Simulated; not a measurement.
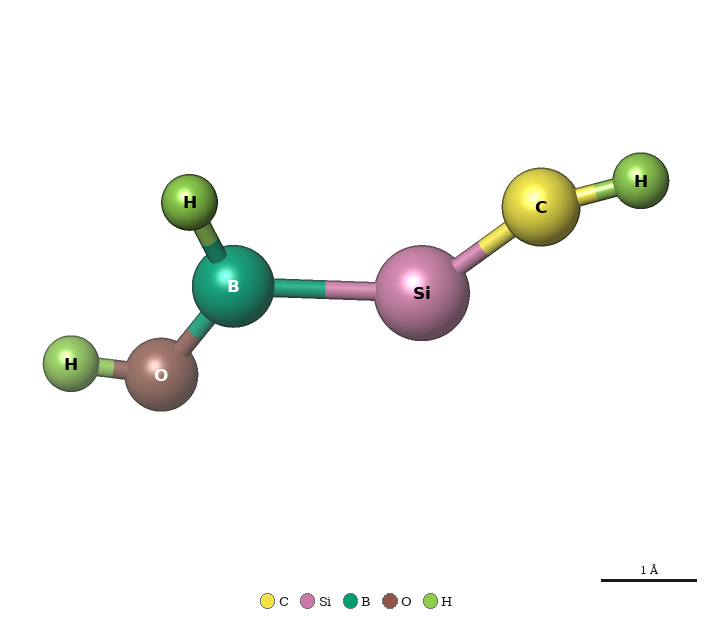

Distant atoms are faded towards the background colour. Computed geometry: PBE-D4/def2-SVP optimisation. No frequency run is at hand to confirm it as a minimum. Masses are those of the most abundant isotopes; constants are for the rigid equilibrium geometry.

**What kind of rotor is it, and what are its rotational constants in GHz?**

An asymmetric top (Cs): A = 45.7, B = 2.68, C = 2.54 GHz. Ray's parameter κ is −0.99, close to the prolate limit.

The run behind this (7 atoms in its input) needed 2.2 s of wall time on 2 threads of AMD EPYC 9R45. The host was shared, and the program was a development build.
